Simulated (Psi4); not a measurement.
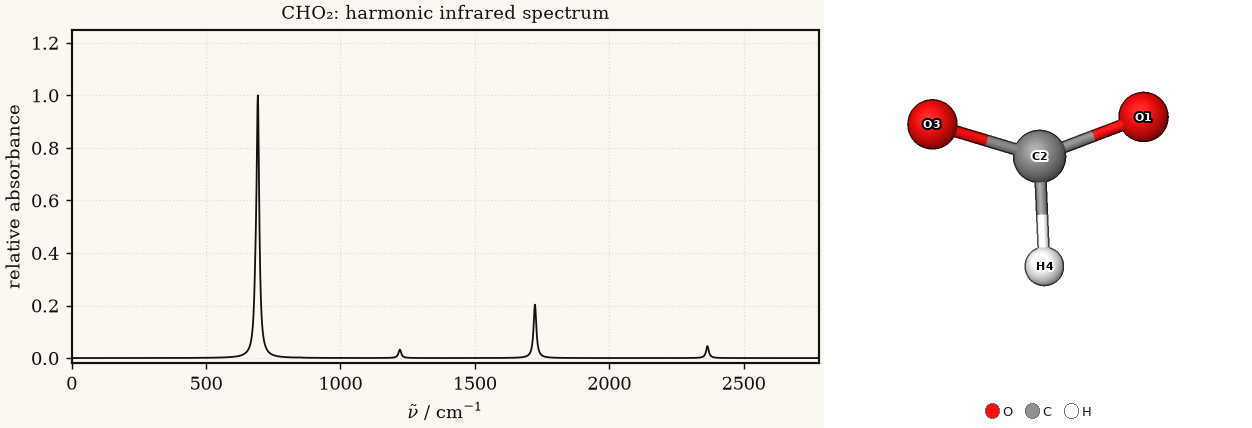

Infrared spectrum of CHO₂, SMILES [O]C=O, doublet. Unscaled harmonic wavenumbers and double-harmonic intensities, r2SCAN/6-31G(d) with Psi4, at a geometry relaxed at this level, isolated molecule. Lorentzian lines of 12 cm⁻¹ full width. Close modes add up in the curve.

Which is the highest mode?

2365.4 cm⁻¹ (11.6 km/mol).

Which lines are the most intense?

692.9 cm⁻¹ (243.4 km/mol), 1723.7 cm⁻¹ (51.9 km/mol) and 684.1 cm⁻¹ (32.1 km/mol).

List the modes.

```
  cm⁻¹  km/mol
 684.1    32.1
 692.9   243.4
 847.9     0.3
1221.0     8.2
1723.7    51.9
2365.4    11.6
```

Caveats: double-zeta basis.

Timing: the Psi4 run behind this (4 atoms in its input) took 2.4 min of wall time on one thread of Intel Xeon 6975P-C (Granite Rapids). The host was shared, so the time is rough.
